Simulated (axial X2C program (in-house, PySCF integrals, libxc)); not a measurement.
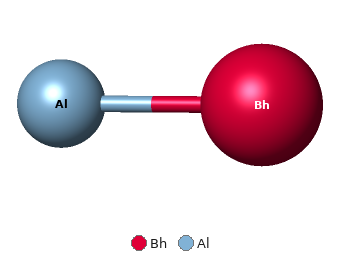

**Figure 1.** The molecule at the reference distance of 2.528 Å.

Run report: BhAl, relativistic diatomic calculation

BhAl, single determinant with M_S = 2 and |Λ| = 1. Level asked for: HF, spin-free X2C-1e, Bh dyall-cv3z, Al dyall-v3z (cores contracted) (axial X2C program (in-house, PySCF integrals, libxc)).

### Input
```
{"zs": [107, 13], "q": 0, "bas": ["dyall-cv3z", "dyall-v3z"], "levels": ["PBE0", "HF", "r2SCAN"], "cc": true, "r0": 2.67, "thr": -1.0, "nmax": 90, "npts": 10, "nst": 2, "ntry": 6}
```

The line is the task of a batch: nuclear charges, charge, bases, the levels to run, a first guess of the distance and further settings. This report covers HF without spin-orbit coupling. The log is that of the reference distance 2.528 Å.

Launched within a batch (the task file carries these settings):
```bash
python <driver script> task.json out
```

### Log
```
spin-free X2C-1e  HF
basis functions 270  fitting functions 1249  grid points 5082
iter        total energy     max residual
   1     -41794.629713715     1.86e+00
   2     -41794.680627378     1.19e-02
   3     -41794.684574416     9.27e-03
   4     -41794.686817558     9.60e-03
   5     -41794.688477926     9.20e-03
   6     -41794.691138611     8.72e-03
   7     -41794.693350275     7.69e-03
   8     -41794.695009267     6.54e-03
   9     -41794.696708474     5.07e-03
  10     -41794.697150855     3.51e-03
  11     -41794.697460118     2.42e-03
  12     -41794.697604474     1.56e-03
  13     -41794.697688784     9.39e-04
  14     -41794.697724621     5.31e-04
  15     -41794.697741849     2.84e-04
  16     -41794.697747693     1.43e-04
  17     -41794.697749724     8.24e-05
  18     -41794.697750534     4.22e-05
  19     -41794.697750869     3.03e-05
  20     -41794.697751089     3.14e-05
  21     -41794.697751247     3.38e-05
  22     -41794.697751380     3.53e-05
  23     -41794.697751424     3.50e-05
  24     -41794.697751487     3.54e-05
  25     -41794.697751457     3.43e-05
  26     -41794.697751418     3.38e-05
  27     -41794.697751334     3.29e-05
  28     -41794.697751155     3.10e-05
  29     -41794.697750960     3.21e-05
  30     -41794.697750370     4.04e-05
  31     -41794.697750190     3.54e-05
  32     -41794.697750103     3.18e-05
  33     -41794.697749928     3.26e-05
  34     -41794.697749477     3.89e-05
  35     -41794.697749354     3.40e-05
  36     -41794.697749231     3.25e-05
  37     -41794.697746502     8.22e-05
  38     -41794.697745482     7.11e-05
  39     -41794.697745642     4.29e-05
  40     -41794.697745884     2.79e-05
  41     -41794.697742723     9.31e-05
  42     -41794.697742638     5.87e-05
  43     -41794.697742914     3.51e-05
  44     -41794.697742926     3.31e-05
  45     -41794.697743953     4.82e-05
  46     -41794.697742956     4.61e-05
  47     -41794.697745626     1.11e-04
  48     -41794.697747565     8.66e-05
  49     -41794.697747708     3.99e-05
  50     -41794.697745380     7.11e-05
  51     -41794.697746009     3.10e-05
  52     -41794.697746333     3.56e-05
  53     -41794.697746805     4.04e-05
  54     -41794.697747044     3.79e-05
  55     -41794.697747463     4.06e-05
  56     -41794.697744549     8.99e-05
  57     -41794.697743537     6.93e-05
  58     -41794.697745741     6.13e-05
  59     -41794.697745760     3.45e-05
  60     -41794.697745381     3.16e-05
  61     -41794.697744482     4.67e-05
  62     -41794.697744687     2.88e-05
  63     -41794.697744834     3.17e-05
  64     -41794.697744742     2.96e-05
  65     -41794.697744545     3.07e-05
  66     -41794.697745132     3.80e-05
  67     -41794.697745295     3.51e-05
  68     -41794.697745375     3.35e-05
  69     -41794.697745360     3.18e-05
  70     -41794.697745514     3.36e-05
  71     -41794.697745625     3.36e-05
  72     -41794.697744932     3.85e-05
  73     -41794.697744564     3.72e-05
  74     -41794.697744809     3.18e-05
  75     -41794.697744845     3.18e-05
  76     -41794.697744864     3.18e-05
  77     -41794.697744880     3.18e-05
  78     -41794.697744594     3.05e-05
  79     -41794.697744015     3.91e-05
  80     -41794.697745791     6.53e-05
NOT converged
one-electron -56977.59406044  Coulomb 15550.59376195  exact exchange -658.87050916  xc functional 0.00000000  nuclear repulsion 291.17306186
```

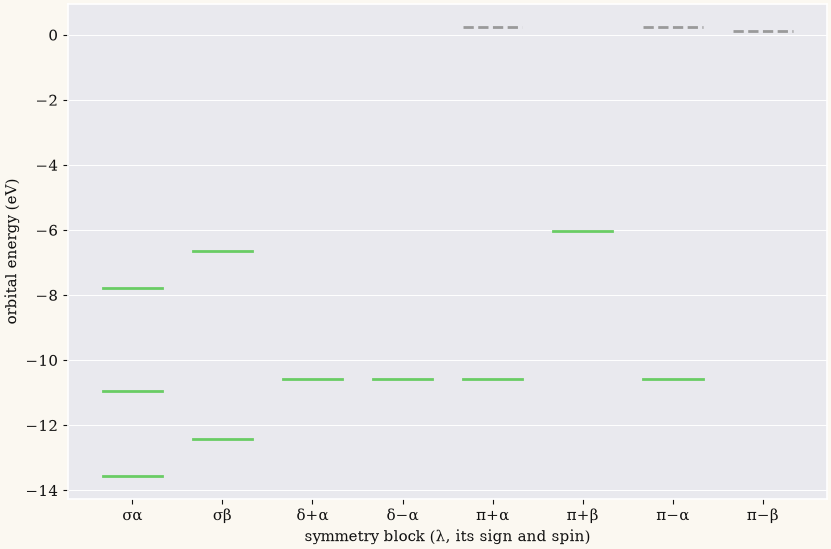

**Figure 2.** Orbital energies near the frontier at 2.53 Å, filled (solid) and empty (dashed); a label such as π−α means λ = −1 and α spin. The highest filled orbital (π+β; 55 % Al p, 26 % Bh d) lies at −6.03 eV, the lowest empty one (π−β; 53 % Al p, 32 % Bh p) at 0.12 eV.

### What the run reported

| quantity | value |
| --- | --- |
| outcome | 2 of 5 points not converged |
| largest ⟨S²⟩ along the curve | 7.01 |
| hardware | 1 thread of Arm Neoverse V2, 24 GiB of memory available, shared host |
| wall time | 20 s |

### Diagnosis

2 of the 5 points of the curve did not converge at the level reported and have no energy. The log shown is that of a point that failed. The curve is incomplete. Hartree–Fock lacks correlation, so it usually binds too weakly. ⟨S²⟩ reaches 7.01 where a pure state of this multiplicity has 6.00, so the determinant is spin-contaminated.
